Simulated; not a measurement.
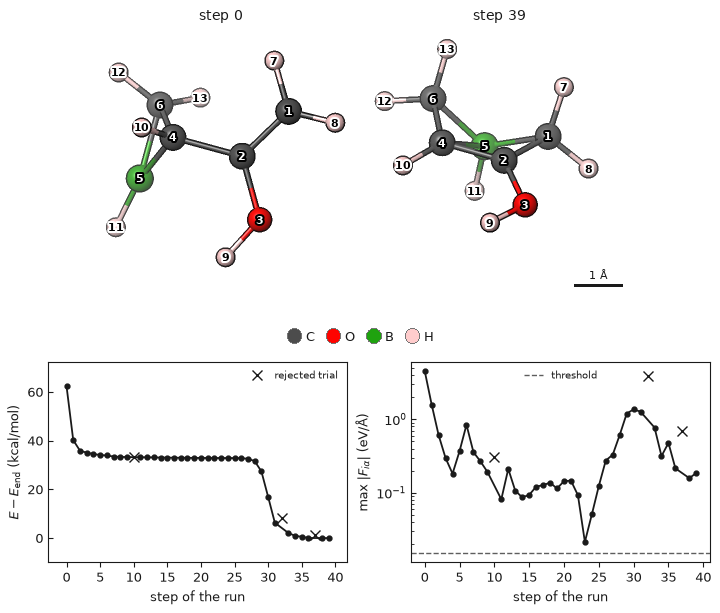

First and last geometry of a relaxation of C4H7BO, with the history of the run. The picture is a ball-and-stick view, seen at a tilt.

The run was meant to prepare an end point of a later path (torsion) calculation, from a guessed geometry; whether the relaxed structure still is that end point isn't judged here.

Theory: RKS BHLYP-D4/def2-SVP. Settings: no spin polarisation; force threshold 0.015 eV/Å; at most 40 steps.

Did the run converge, and what did it change?

The relaxation stopped without meeting its thresholds, so the last structure isn't shown to be converged. It used up its limit of 40 steps. The atom that moves furthest after the best rigid fit is H11 (1.94 Å). By element the largest moves are H 1.94 Å, B 1.58 Å, C 1.22 Å, O 0.98 Å. Near-neighbour distances that change, for instance: C1–B5 3.765 → 1.595 Å, C2–B5 2.614 → 1.985 Å, C4–B5 1.669 → 1.947 Å, C2–C4 1.510 → 1.360 Å. New bonds form, among them: C1–B5 (3.76 → 1.60 Å). Among the angles between lasting bonds that change: C2–C4–B5 110.5° → 71.3°, C4–B5–H11 150.8° → 119.0°, C6–B5–H11 153.2° → 125.9°. Over 36 accepted moves (39 points after the start) the energy falls by 62.4 kcal/mol. The largest force component goes from 4.6 to 0.19 eV/Å. The line search rejected the trial steps at points 10, 32, 37 of the run, counted from 0. The run took 2.2 min on 2 threads of Intel(R) Xeon(R) Platinum 8488C (Sapphire Rapids), with other jobs on the host, peak memory 0.3 GiB.
